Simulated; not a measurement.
**Molecular dynamics of CH6BClO2 (part 1 of 4)**

System: CH6BClO2.
Method: RKS PBE-D4/def2-SVP.

It belongs to a series of runs on one base structure; here: dynamics from the highest image of the converged band.

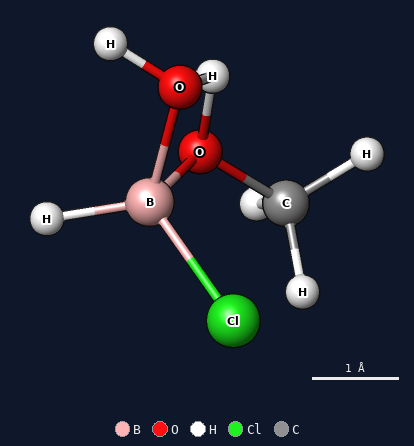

Figure 1. The input geometry (ball-and-stick view, seen at a tilt). Bond lengths as drawn: B–Cl 1.82 Å, B–H 1.22 Å, B–O 1.55 to 1.56 Å, C–H 1.11 Å, C–O 1.43 Å and H–O 0.98 to 1.25 Å.

### The input
```yaml
crystal:
  periodic: [false, false, false]
  atoms:
    - { symbol: B, position_ang: [0.259698, 0.0687, 0.375875] }
    - { symbol: O, position_ang: [-0.765646, -0.26007, 1.506549] }
    - { symbol: H, position_ang: [-1.665434, -0.346943, 1.137607] }
    - { symbol: Cl, position_ang: [1.791972, -0.900485, 0.565666] }
    - { symbol: H, position_ang: [-0.241177, 0.033952, -0.734775] }
    - { symbol: O, position_ang: [0.370608, 1.504178, 0.948022] }
    - { symbol: C, position_ang: [1.575309, 2.175537, 1.317401] }
    - { symbol: H, position_ang: [2.451183, 1.582589, 0.98622] }
    - { symbol: H, position_ang: [1.594316, 3.177959, 0.84344] }
    - { symbol: H, position_ang: [1.626572, 2.295082, 2.418891] }
    - { symbol: H, position_ang: [-0.4303, 0.898101, 1.690804] }
basis:
  gaussian: { orbitals: def2-SVP }
hamiltonian:
  xc: pbe
  dispersion: d4
md:
  timestep: 0.5
  n_steps: 200
  ensemble: nve
  temperature: 300.0
  initial_velocities: maxwell_boltzmann
  seed: 10973
```

Run on 2 threads of Arm Neoverse V1, 24 GiB of memory available, shared host.

Run as:
```bash
dft run input.yaml --threads 2 --pin off --max-ram 3072MiB --backend cpu --events-out ev --progress --plain --runs-dir out
```

### Output
```
Engine: dft, aarch64-unknown-linux-gnu
Functional definition: PBE
  parameter kappa = 0.804
  parameter beta = 0.06672455060314922
  exchange = pbe_x(kappa = kappa, mu = beta*pi^2/3)
  correlation = pbe_c(beta = beta)
1141 factors; their error is unknown
mean field evaluation 1: about -18401.7801 eV, gradient 5.9e1 eV
mean field evaluation 2: about -18388.7324 eV, gradient 1.0e2 eV
mean field evaluation 4: about -18408.9140 eV, gradient 4.8e0 eV
mean field evaluation 8: about -18408.9602 eV, gradient 1.6e-1 eV
mean field evaluation 16: about -18408.9152 eV, gradient 1.1e-4 eV
mean field -18408.91517831 eV, -676.5151547922 hartree, gradient 7.9e-5 eV, S^2 0.000000; 0 other end points of the search recorded, 0 dependent functions left out
the calculation of the forces begins
reference -18408.91521114 eV, -676.5151559984 hartree; 25, 25 occupied and 79, 79 virtual orbitals, 1141 factors
md step     0: t =     0.00 fs  T =   300.0 K  F+E_penalty+E_count = -18409.12208319 eV  E_kin = 0.349002 eV  conserved = -18408.77308119 eV  (28 SCF iters)
these checks for a lower state are left out or cut short: starts, cluster_reference, orbital_swaps, neighbouring_geometries, increment
1141 factors; their error is unknown
mean field -18408.90540199 eV, -676.5147955190 hartree, gradient 1.7e-5 eV, S^2 0.000000; 0 other end points of the search recorded, 0 dependent functions left out
the calculation of the forces begins
reference -18408.90543477 eV, -676.5147967235 hartree; 25, 25 occupied and 79, 79 virtual orbitals, 1141 factors
md step     1: t =     0.50 fs  T =   291.9 K  F+E_penalty+E_count = -18409.11235712 eV  E_kin = 0.339532 eV  conserved = -18408.77282539 eV  (31 SCF iters, 3 dispersion substeps)
[... from here on the SCF iterations and repeated set-up lines of each step are left out, up to the last step ...]
md step     2: t =     1.00 fs  T =   270.5 K  F+E_penalty+E_count = -18409.08702080 eV  E_kin = 0.314638 eV  conserved = -18408.77238247 eV  (31 SCF iters, 3 dispersion substeps)
md step     3: t =     1.50 fs  T =   241.4 K  F+E_penalty+E_count = -18409.05270408 eV  E_kin = 0.280808 eV  conserved = -18408.77189585 eV  (31 SCF iters, 3 dispersion substeps)
md step     4: t =     2.00 fs  T =   210.9 K  F+E_penalty+E_count = -18409.01688828 eV  E_kin = 0.245400 eV  conserved = -18408.77148786 eV  (30 SCF iters, 3 dispersion substeps)
md step     5: t =     2.50 fs  T =   184.6 K  F+E_penalty+E_count = -18408.98594949 eV  E_kin = 0.214717 eV  conserved = -18408.77123264 eV  (30 SCF iters, 3 dispersion substeps)
md step     6: t =     3.00 fs  T =   165.7 K  F+E_penalty+E_count = -18408.96393388 eV  E_kin = 0.192787 eV  conserved = -18408.77114730 eV  (31 SCF iters, 3 dispersion substeps)
md step     7: t =     3.50 fs  T =   155.6 K  F+E_penalty+E_count = -18408.95223377 eV  E_kin = 0.181029 eV  conserved = -18408.77120491 eV  (29 SCF iters, 3 dispersion substeps)
md step     8: t =     4.00 fs  T =   153.5 K  F+E_penalty+E_count = -18408.94996819 eV  E_kin = 0.178605 eV  conserved = -18408.77136362 eV  (29 SCF iters, 3 dispersion substeps)
md step     9: t =     4.50 fs  T =   157.3 K  F+E_penalty+E_count = -18408.95463783 eV  E_kin = 0.183049 eV  conserved = -18408.77158893 eV  (29 SCF iters, 3 dispersion substeps)
md step    10: t =     5.00 fs  T =   164.1 K  F+E_penalty+E_count = -18408.96272063 eV  E_kin = 0.190868 eV  conserved = -18408.77185218 eV  (29 SCF iters, 3 dispersion substeps)
md step    11: t =     5.50 fs  T =   170.3 K  F+E_penalty+E_count = -18408.97019803 eV  E_kin = 0.198084 eV  conserved = -18408.77211380 eV  (30 SCF iters, 3 dispersion substeps)
md step    12: t =     6.00 fs  T =   172.7 K  F+E_penalty+E_count = -18408.97325129 eV  E_kin = 0.200946 eV  conserved = -18408.77230554 eV  (31 SCF iters, 3 dispersion substeps)
md step    13: t =     6.50 fs  T =   169.3 K  F+E_penalty+E_count = -18408.96934584 eV  E_kin = 0.197007 eV  conserved = -18408.77233885 eV  (31 SCF iters, 3 dispersion substeps)
md step    14: t =     7.00 fs  T =   160.2 K  F+E_penalty+E_count = -18408.95853426 eV  E_kin = 0.186380 eV  conserved = -18408.77215406 eV  (31 SCF iters, 3 dispersion substeps)
md step    15: t =     7.50 fs  T =   148.2 K  F+E_penalty+E_count = -18408.94422958 eV  E_kin = 0.172437 eV  conserved = -18408.77179303 eV  (31 SCF iters, 3 dispersion substeps)
md step    16: t =     8.00 fs  T =   138.4 K  F+E_penalty+E_count = -18408.93242614 eV  E_kin = 0.160999 eV  conserved = -18408.77142727 eV  (31 SCF iters, 3 dispersion substeps)
md step    17: t =     8.50 fs  T =   135.6 K  F+E_penalty+E_count = -18408.92904912 eV  E_kin = 0.157774 eV  conserved = -18408.77127469 eV  (30 SCF iters, 3 dispersion substeps)
md step    18: t =     9.00 fs  T =   142.1 K  F+E_penalty+E_count = -18408.93673446 eV  E_kin = 0.165303 eV  conserved = -18408.77143132 eV  (29 SCF iters, 3 dispersion substeps)
md step    19: t =     9.50 fs  T =   156.1 K  F+E_penalty+E_count = -18408.95343043 eV  E_kin = 0.181650 eV  conserved = -18408.77178059 eV  (30 SCF iters, 3 dispersion substeps)
md step    20: t =    10.00 fs  T =   173.6 K  F+E_penalty+E_count = -18408.97406422 eV  E_kin = 0.201971 eV  conserved = -18408.77209287 eV  (31 SCF iters, 3 dispersion substeps)
md step    21: t =    10.50 fs  T =   190.5 K  F+E_penalty+E_count = -18408.99386717 eV  E_kin = 0.221650 eV  conserved = -18408.77221766 eV  (30 SCF iters, 3 dispersion substeps)
md step    22: t =    11.00 fs  T =   205.0 K  F+E_penalty+E_count = -18409.01063832 eV  E_kin = 0.238462 eV  conserved = -18408.77217637 eV  (29 SCF iters, 3 dispersion substeps)
md step    23: t =    11.50 fs  T =   217.0 K  F+E_penalty+E_count = -18409.02457240 eV  E_kin = 0.252479 eV  conserved = -18408.77209381 eV  (30 SCF iters, 3 dispersion substeps)
md step    24: t =    12.00 fs  T =   227.4 K  F+E_penalty+E_count = -18409.03656109 eV  E_kin = 0.264494 eV  conserved = -18408.77206682 eV  (30 SCF iters, 3 dispersion substeps)
md step    25: t =    12.50 fs  T =   236.1 K  F+E_penalty+E_count = -18409.04681647 eV  E_kin = 0.274720 eV  conserved = -18408.77209681 eV  (30 SCF iters, 3 dispersion substeps)
md step    26: t =    13.00 fs  T =   243.0 K  F+E_penalty+E_count = -18409.05481739 eV  E_kin = 0.282698 eV  conserved = -18408.77211976 eV  (30 SCF iters, 3 dispersion substeps)
md step    27: t =    13.50 fs  T =   247.7 K  F+E_penalty+E_count = -18409.06020102 eV  E_kin = 0.288124 eV  conserved = -18408.77207747 eV  (30 SCF iters, 3 dispersion substeps)
md step    28: t =    14.00 fs  T =   250.7 K  F+E_penalty+E_count = -18409.06359099 eV  E_kin = 0.291627 eV  conserved = -18408.77196406 eV  (30 SCF iters, 3 dispersion substeps)
md step    29: t =    14.50 fs  T =   253.5 K  F+E_penalty+E_count = -18409.06667499 eV  E_kin = 0.294849 eV  conserved = -18408.77182564 eV  (31 SCF iters, 3 dispersion substeps)
md step    30: t =    15.00 fs  T =   257.7 K  F+E_penalty+E_count = -18409.07151430 eV  E_kin = 0.299784 eV  conserved = -18408.77173032 eV  (31 SCF iters, 3 dispersion substeps)
md step    31: t =    15.50 fs  T =   264.6 K  F+E_penalty+E_count = -18409.07951493 eV  E_kin = 0.307780 eV  conserved = -18408.77173490 eV  (30 SCF iters, 3 dispersion substeps)
md step    32: t =    16.00 fs  T =   274.0 K  F+E_penalty+E_count = -18409.09057991 eV  E_kin = 0.318722 eV  conserved = -18408.77185833 eV  (30 SCF iters, 3 dispersion substeps)
md step    33: t =    16.50 fs  T =   284.3 K  F+E_penalty+E_count = -18409.10285992 eV  E_kin = 0.330795 eV  conserved = -18408.77206479 eV  (30 SCF iters, 3 dispersion substeps)
md step    34: t =    17.00 fs  T =   293.2 K  F+E_penalty+E_count = -18409.11334901 eV  E_kin = 0.341085 eV  conserved = -18408.77226362 eV  (31 SCF iters, 3 dispersion substeps)
md step    35: t =    17.50 fs  T =   298.3 K  F+E_penalty+E_count = -18409.11931041 eV  E_kin = 0.346976 eV  conserved = -18408.77233395 eV  (30 SCF iters, 3 dispersion substeps)
md step    36: t =    18.00 fs  T =   299.1 K  F+E_penalty+E_count = -18409.12009717 eV  E_kin = 0.347909 eV  conserved = -18408.77218831 eV  (29 SCF iters, 3 dispersion substeps)
md step    37: t =    18.50 fs  T =   297.9 K  F+E_penalty+E_count = -18409.11837470 eV  E_kin = 0.346515 eV  conserved = -18408.77185976 eV  (30 SCF iters, 3 dispersion substeps)
md step    38: t =    19.00 fs  T =   299.1 K  F+E_penalty+E_count = -18409.11949444 eV  E_kin = 0.347953 eV  conserved = -18408.77154175 eV  (28 SCF iters, 3 dispersion substeps)
md step    39: t =    19.50 fs  T =   306.9 K  F+E_penalty+E_count = -18409.12854099 eV  E_kin = 0.357044 eV  conserved = -18408.77149711 eV  (30 SCF iters, 3 dispersion substeps)
md step    40: t =    20.00 fs  T =   322.0 K  F+E_penalty+E_count = -18409.14649711 eV  E_kin = 0.374652 eV  conserved = -18408.77184544 eV  (30 SCF iters, 3 dispersion substeps)
md step    41: t =    20.50 fs  T =   340.6 K  F+E_penalty+E_count = -18409.16860627 eV  E_kin = 0.396205 eV  conserved = -18408.77240166 eV  (30 SCF iters, 3 dispersion substeps)
md step    42: t =    21.00 fs  T =   356.2 K  F+E_penalty+E_count = -18409.18713346 eV  E_kin = 0.414368 eV  conserved = -18408.77276592 eV  (30 SCF iters, 3 dispersion substeps)
md step    43: t =    21.50 fs  T =   364.9 K  F+E_penalty+E_count = -18409.19712464 eV  E_kin = 0.424476 eV  conserved = -18408.77264841 eV  (29 SCF iters, 3 dispersion substeps)
md step    44: t =    22.00 fs  T =   368.2 K  F+E_penalty+E_count = -18409.20047569 eV  E_kin = 0.428317 eV  conserved = -18408.77215830 eV  (31 SCF iters, 3 dispersion substeps)
md step    45: t =    22.50 fs  T =   371.8 K  F+E_penalty+E_count = -18409.20427023 eV  E_kin = 0.432531 eV  conserved = -18408.77173949 eV  (30 SCF iters, 3 dispersion substeps)
md step    46: t =    23.00 fs  T =   380.5 K  F+E_penalty+E_count = -18409.21443609 eV  E_kin = 0.442688 eV  conserved = -18408.77174799 eV  (29 SCF iters, 3 dispersion substeps)
md step    47: t =    23.50 fs  T =   394.2 K  F+E_penalty+E_count = -18409.23068324 eV  E_kin = 0.458566 eV  conserved = -18408.77211756 eV  (30 SCF iters, 3 dispersion substeps)
md step    48: t =    24.00 fs  T =   408.2 K  F+E_penalty+E_count = -18409.24736790 eV  E_kin = 0.474873 eV  conserved = -18408.77249460 eV  (30 SCF iters, 3 dispersion substeps)
md step    49: t =    24.50 fs  T =   417.7 K  F+E_penalty+E_count = -18409.25854387 eV  E_kin = 0.485936 eV  conserved = -18408.77260743 eV  (29 SCF iters, 3 dispersion substeps)
md step    50: t =    25.00 fs  T =   420.9 K  F+E_penalty+E_count = -18409.26205660 eV  E_kin = 0.489619 eV  conserved = -18408.77243774 eV  (30 SCF iters, 3 dispersion substeps)
md step    51: t =    25.50 fs  T =   419.4 K  F+E_penalty+E_count = -18409.26004751 eV  E_kin = 0.487917 eV  conserved = -18408.77213066 eV  (30 SCF iters, 3 dispersion substeps)
md step    52: t =    26.00 fs  T =   417.0 K  F+E_penalty+E_count = -18409.25693565 eV  E_kin = 0.485090 eV  conserved = -18408.77184528 eV  (30 SCF iters, 3 dispersion substeps)
md step    53: t =    26.50 fs  T =   417.2 K  F+E_penalty+E_count = -18409.25701791 eV  E_kin = 0.485340 eV  conserved = -18408.77167797 eV  (29 SCF iters, 3 dispersion substeps)
md step    54: t =    27.00 fs  T =   422.3 K  F+E_penalty+E_count = -18409.26291888 eV  E_kin = 0.491260 eV  conserved = -18408.77165882 eV  (29 SCF iters, 3 dispersion substeps)
md step    55: t =    27.50 fs  T =   432.6 K  F+E_penalty+E_count = -18409.27505085 eV  E_kin = 0.503276 eV  conserved = -18408.77177494 eV  (28 SCF iters, 3 dispersion substeps)
md step    56: t =    28.00 fs  T =   446.8 K  F+E_penalty+E_count = -18409.29176471 eV  E_kin = 0.519772 eV  conserved = -18408.77199293 eV  (30 SCF iters, 3 dispersion substeps)
md step    57: t =    28.50 fs  T =   462.1 K  F+E_penalty+E_count = -18409.30986434 eV  E_kin = 0.537596 eV  conserved = -18408.77226842 eV  (28 SCF iters, 3 dispersion substeps)
md step    58: t =    29.00 fs  T =   475.2 K  F+E_penalty+E_count = -18409.32532371 eV  E_kin = 0.552775 eV  conserved = -18408.77254864 eV  (30 SCF iters, 3 dispersion substeps)
md step    59: t =    29.50 fs  T =   482.6 K  F+E_penalty+E_count = -18409.33414549 eV  E_kin = 0.561370 eV  conserved = -18408.77277573 eV  (30 SCF iters, 3 dispersion substeps)
md step    60: t =    30.00 fs  T =   481.8 K  F+E_penalty+E_count = -18409.33333219 eV  E_kin = 0.560457 eV  conserved = -18408.77287549 eV  (29 SCF iters, 3 dispersion substeps)
md step    61: t =    30.50 fs  T =   472.2 K  F+E_penalty+E_count = -18409.32211358 eV  E_kin = 0.549377 eV  conserved = -18408.77273631 eV  (30 SCF iters, 3 dispersion substeps)
md step    62: t =    31.00 fs  T =   456.7 K  F+E_penalty+E_count = -18409.30359231 eV  E_kin = 0.531331 eV  conserved = -18408.77226151 eV  (30 SCF iters, 3 dispersion substeps)
md step    63: t =    31.50 fs  T =   442.1 K  F+E_penalty+E_count = -18409.28582791 eV  E_kin = 0.514258 eV  conserved = -18408.77156987 eV  (29 SCF iters, 3 dispersion substeps)
md step    64: t =    32.00 fs  T =   437.0 K  F+E_penalty+E_count = -18409.27954615 eV  E_kin = 0.508421 eV  conserved = -18408.77112505 eV  (30 SCF iters, 3 dispersion substeps)
md step    65: t =    32.50 fs  T =   446.8 K  F+E_penalty+E_count = -18409.29116133 eV  E_kin = 0.519765 eV  conserved = -18408.77139652 eV  (29 SCF iters, 3 dispersion substeps)
md step    66: t =    33.00 fs  T =   467.5 K  F+E_penalty+E_count = -18409.31618323 eV  E_kin = 0.543887 eV  conserved = -18408.77229612 eV  (30 SCF iters, 3 dispersion substeps)
md step    67: t =    33.50 fs  T =   487.8 K  F+E_penalty+E_count = -18409.34064771 eV  E_kin = 0.567449 eV  conserved = -18408.77319870 eV  (30 SCF iters, 3 dispersion substeps)
md step    68: t =    34.00 fs  T =   495.7 K  F+E_penalty+E_count = -18409.35020669 eV  E_kin = 0.576650 eV  conserved = -18408.77355657 eV  (29 SCF iters, 3 dispersion substeps)
md step    69: t =    34.50 fs  T =   485.8 K  F+E_penalty+E_count = -18409.33842872 eV  E_kin = 0.565143 eV  conserved = -18408.77328550 eV  (29 SCF iters, 3 dispersion substeps)
md step    70: t =    35.00 fs  T =   460.7 K  F+E_penalty+E_count = -18409.30855486 eV  E_kin = 0.535925 eV  conserved = -18408.77263033 eV  (29 SCF iters, 3 dispersion substeps)
md step    71: t =    35.50 fs  T =   428.3 K  F+E_penalty+E_count = -18409.27015061 eV  E_kin = 0.498267 eV  conserved = -18408.77188388 eV  (29 SCF iters, 3 dispersion substeps)
md step    72: t =    36.00 fs  T =   398.3 K  F+E_penalty+E_count = -18409.23463444 eV  E_kin = 0.463381 eV  conserved = -18408.77125330 eV  (28 SCF iters, 3 dispersion substeps)
md step    73: t =    36.50 fs  T =   379.1 K  F+E_penalty+E_count = -18409.21187559 eV  E_kin = 0.441013 eV  conserved = -18408.77086292 eV  (29 SCF iters, 3 dispersion substeps)
md step    74: t =    37.00 fs  T =   375.8 K  F+E_penalty+E_count = -18409.20801724 eV  E_kin = 0.437220 eV  conserved = -18408.77079696 eV  (29 SCF iters, 3 dispersion substeps)
md step    75: t =    37.50 fs  T =   389.3 K  F+E_penalty+E_count = -18409.22403624 eV  E_kin = 0.452928 eV  conserved = -18408.77110822 eV  (28 SCF iters, 3 dispersion substeps)
md step    76: t =    38.00 fs  T =   415.3 K  F+E_penalty+E_count = -18409.25494841 eV  E_kin = 0.483162 eV  conserved = -18408.77178611 eV  (28 SCF iters, 3 dispersion substeps)
md step    77: t =    38.50 fs  T =   444.8 K  F+E_penalty+E_count = -18409.29014177 eV  E_kin = 0.517437 eV  conserved = -18408.77270510 eV  (29 SCF iters, 3 dispersion substeps)
md step    78: t =    39.00 fs  T =   465.9 K  F+E_penalty+E_count = -18409.31557949 eV  E_kin = 0.541996 eV  conserved = -18408.77358390 eV  (29 SCF iters, 3 dispersion substeps)
md step    79: t =    39.50 fs  T =   467.9 K  F+E_penalty+E_count = -18409.31837087 eV  E_kin = 0.544364 eV  conserved = -18408.77400674 eV  (30 SCF iters, 3 dispersion substeps)
md step    80: t =    40.00 fs  T =   446.6 K  F+E_penalty+E_count = -18409.29317658 eV  E_kin = 0.519590 eV  conserved = -18408.77358640 eV  (29 SCF iters, 3 dispersion substeps)
md step    81: t =    40.50 fs  T =   408.7 K  F+E_penalty+E_count = -18409.24771336 eV  E_kin = 0.475399 eV  conserved = -18408.77231397 eV  (30 SCF iters, 3 dispersion substeps)
md step    82: t =    41.00 fs  T =   370.8 K  F+E_penalty+E_count = -18409.20218937 eV  E_kin = 0.431344 eV  conserved = -18408.77084567 eV  (30 SCF iters, 3 dispersion substeps)
md step    83: t =    41.50 fs  T =   351.5 K  F+E_penalty+E_count = -18409.17907643 eV  E_kin = 0.408887 eV  conserved = -18408.77018919 eV  (31 SCF iters, 3 dispersion substeps)
md step    84: t =    42.00 fs  T =   358.9 K  F+E_penalty+E_count = -18409.18833343 eV  E_kin = 0.417532 eV  conserved = -18408.77080137 eV  (31 SCF iters, 3 dispersion substeps)
md step    85: t =    42.50 fs  T =   385.7 K  F+E_penalty+E_count = -18409.22080046 eV  E_kin = 0.448659 eV  conserved = -18408.77214147 eV  (30 SCF iters, 3 dispersion substeps)
md step    86: t =    43.00 fs  T =   414.9 K  F+E_penalty+E_count = -18409.25589239 eV  E_kin = 0.482614 eV  conserved = -18408.77327855 eV  (30 SCF iters, 3 dispersion substeps)
md step    87: t =    43.50 fs  T =   431.2 K  F+E_penalty+E_count = -18409.27534519 eV  E_kin = 0.501659 eV  conserved = -18408.77368662 eV  (29 SCF iters, 3 dispersion substeps)
md step    88: t =    44.00 fs  T =   428.3 K  F+E_penalty+E_count = -18409.27162175 eV  E_kin = 0.498222 eV  conserved = -18408.77339993 eV  (28 SCF iters, 3 dispersion substeps)
md step    89: t =    44.50 fs  T =   408.6 K  F+E_penalty+E_count = -18409.24804922 eV  E_kin = 0.475325 eV  conserved = -18408.77272472 eV  (28 SCF iters, 3 dispersion substeps)
md step    90: t =    45.00 fs  T =   380.3 K  F+E_penalty+E_count = -18409.21444969 eV  E_kin = 0.442476 eV  conserved = -18408.77197414 eV  (29 SCF iters, 3 dispersion substeps)
md step    91: t =    45.50 fs  T =   353.2 K  F+E_penalty+E_count = -18409.18226228 eV  E_kin = 0.410892 eV  conserved = -18408.77137071 eV  (30 SCF iters, 3 dispersion substeps)
md step    92: t =    46.00 fs  T =   335.1 K  F+E_penalty+E_count = -18409.16087393 eV  E_kin = 0.389826 eV  conserved = -18408.77104816 eV  (30 SCF iters, 3 dispersion substeps)
md step    93: t =    46.50 fs  T =   330.3 K  F+E_penalty+E_count = -18409.15533864 eV  E_kin = 0.384269 eV  conserved = -18408.77106950 eV  (29 SCF iters, 3 dispersion substeps)
md step    94: t =    47.00 fs  T =   338.6 K  F+E_penalty+E_count = -18409.16530263 eV  E_kin = 0.393871 eV  conserved = -18408.77143135 eV  (29 SCF iters, 3 dispersion substeps)
md step    95: t =    47.50 fs  T =   355.1 K  F+E_penalty+E_count = -18409.18509844 eV  E_kin = 0.413046 eV  conserved = -18408.77205241 eV  (29 SCF iters, 3 dispersion substeps)
md step    96: t =    48.00 fs  T =   371.7 K  F+E_penalty+E_count = -18409.20517143 eV  E_kin = 0.432419 eV  conserved = -18408.77275238 eV  (30 SCF iters, 3 dispersion substeps)
md step    97: t =    48.50 fs  T =   379.8 K  F+E_penalty+E_count = -18409.21509951 eV  E_kin = 0.441858 eV  conserved = -18408.77324195 eV  (29 SCF iters, 3 dispersion substeps)
md step    98: t =    49.00 fs  T =   373.9 K  F+E_penalty+E_count = -18409.20817012 eV  E_kin = 0.434971 eV  conserved = -18408.77319900 eV  (29 SCF iters, 3 dispersion substeps)
md step    99: t =    49.50 fs  T =   355.5 K  F+E_penalty+E_count = -18409.18609224 eV  E_kin = 0.413579 eV  conserved = -18408.77251287 eV  (28 SCF iters, 3 dispersion substeps)
md step   100: t =    50.00 fs  T =   334.0 K  F+E_penalty+E_count = -18409.16012693 eV  E_kin = 0.388559 eV  conserved = -18408.77156789 eV  (29 SCF iters, 3 dispersion substeps)
```
